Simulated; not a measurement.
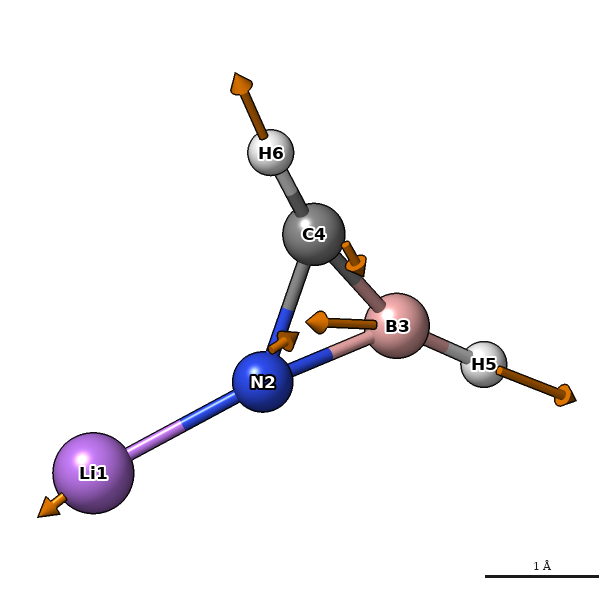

Arrows show the forces on the atoms, 0.4 Å of arrow for 1 eV/Å; forces under a tenth of the largest aren't drawn. The species is neutral and a spin doublet. Level of theory: B97M-V/def2-TZVPP.

Q: On which atom is the force largest, and how large is it?

A: On H5: 2.42 eV/Å.

Q: Which bond do the forces act along most?

A: B3–H5, now 1.098 Å: the forces push its atoms apart, so a first step downhill lengthens it.

List the force components in the frame of the picture (x right, y up, z towards the viewer), in eV/Å.

| atom | Fx | Fy | Fz |
| --- | --- | --- | --- |
| Li1 | −0.62 | −0.49 | 0.10 |
| N2 | 0.65 | 0.41 | −0.47 |
| B3 | −1.54 | 0.07 | 1.36 |
| C4 | 0.42 | −0.75 | −0.58 |
| H5 | 1.73 | −0.68 | −1.55 |
| H6 | −0.64 | 1.44 | 1.14 |

Run time: the B97M-V/def2-TZVPP run behind this (6 atoms in its input) took 9 s (wall time) on 4 threads (processor not recorded). The program was a development build.
